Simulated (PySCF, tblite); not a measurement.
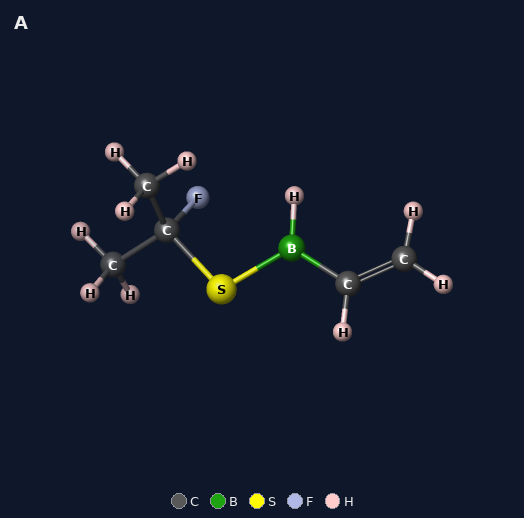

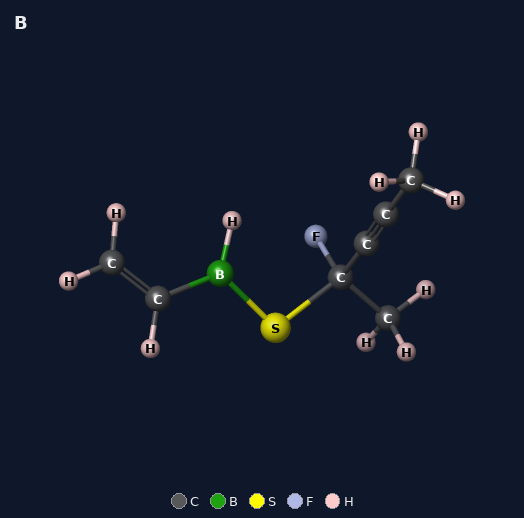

Two related species, optimised with GFN2-xTB; properties computed with PySCF 2.14.0. Both: charge 0, singlet.

What are A and B?

Answer. A is C5H10BFS (C=CBSC(C)(C)F), B is C7H10BFS (C=CBS[C@@](C)(F)C#CC).

Compare them. With PBE0/pcSseg-1: dipole moment (D), HOMO–LUMO gap (eV), HOMO energy (Kohn–Sham orbital) (eV), shielding of B (ppm), Hirshfeld charge of B (e), IAO charge of B (e). With GFN2-xTB: mean B–C length (Å), mean B–H length (Å), mean B–S length (Å).

```csv
quantity,A,B
dipole moment (D),1.40,2.32
HOMO–LUMO gap (eV),5.90,5.70
HOMO energy (Kohn–Sham orbital) (eV),−7.45,−7.25
shielding of B (ppm),40.8,39.6
Hirshfeld charge of B (e),0.07,0.07
IAO charge of B (e),−0.08,−0.07
mean B–C length (Å),1.544,1.545
mean B–H length (Å),1.168,1.168
mean B–S length (Å),1.769,1.768
```

Each is one conformer, and GFN2-xTB frequency runs at these geometries show minima.

The geometry is semi-empirical. Around B such bond lengths and angles can be off by a tenth of an ångström or more and by several degrees, and values that hang on the shape move with them.

Wall times with 18 to 20 atoms in the input: PBE0/pcSseg-1 NMR shielding in PySCF (2 runs), 2.3 to 3 min each. They ran on one thread of Intel Xeon at 2.5 GHz. The hosts were shared, so the times are rough.
